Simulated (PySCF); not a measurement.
```xyz
16

C    -3.0599    0.7891   -0.2640
C    -2.2333   -0.1995    0.0322
C    -0.9791   -0.0318    0.7896
Cl   -0.8571   -1.3020    2.0614
Si    0.5787   -0.2637   -0.3215
Si    2.4788   -0.1449    0.9709
O     3.5817    0.0236   -0.2171
H    -3.9400    0.6342   -0.8631
H    -2.8803    1.7962    0.0752
H    -2.4309   -1.2045   -0.3138
H    -0.9707    0.9217    1.3183
H     0.3688   -1.5544   -0.9950
H     0.4276    0.7581   -1.3736
H     2.8173   -1.3238    1.7784
H     2.5754    1.0021    1.8883
H     4.5154    0.1088   -0.0425
```

Geometry: GFN2-xTB.

Computed with B3LYP/def2-SVPD, SCF density, gas phase (PySCF 2.14.0).

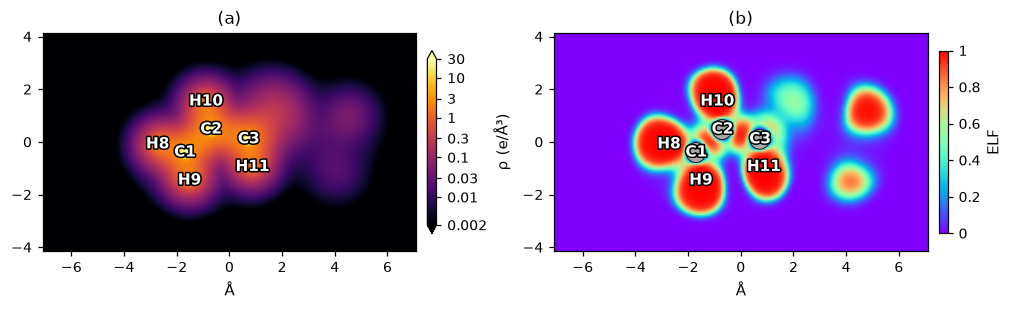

C3H9ClOSi2. (a) electron density; (b) electron localisation function on the plane of atoms C2, C1 and H8. Grey discs cover the atomic cores in the ELF map.

> What does the map show?

- Atoms in the plane: C and H.
- C–C (1.32 Å): ρ is about 2.3 e/Å³ halfway; the ELF peaks at about 0.95 between the atoms (a multiple bond).
- C–C (1.47 Å): the density is about 1.8 e/Å³ at the midpoint; the ELF peaks at about 0.95 between the atoms, as expected for localised, covalent bonding.

Time and hardware: the TDDFT B3LYP/def2-SVPD run behind this (16 atoms in its input) took 59 s on one thread of Arm Neoverse V1, with a peak memory of 0.89 GiB. The host was shared with other jobs, which can slow a run.
